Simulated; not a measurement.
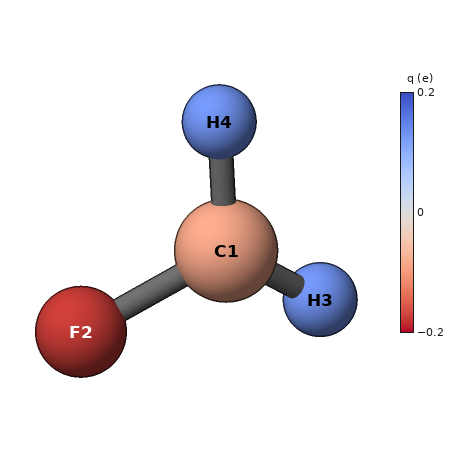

Atoms are coloured by their Mulliken charges. State: neutral, doublet. The geometry was computed by an optimisation with PBE0-D4/def2-TZVP. No frequency run is at hand to confirm it as a minimum. Level of theory: UKS PBE0-D4/def2-TZVP.

Give the Mulliken charges atom by atom.

| atom | value (e) |
| --- | --- |
| C1 | −0.09 |
| F2 | −0.17 |
| H3 | 0.13 |
| H4 | 0.13 |

Mulliken values depend strongly on the basis set and can even reverse the polarity of a bond.

Run time: the PBE0-D4/def2-TZVP run behind this (4 atoms in its input) took 4.5 s of wall time on 2 threads of Arm Neoverse V2. The host was shared, and the program was a development build.
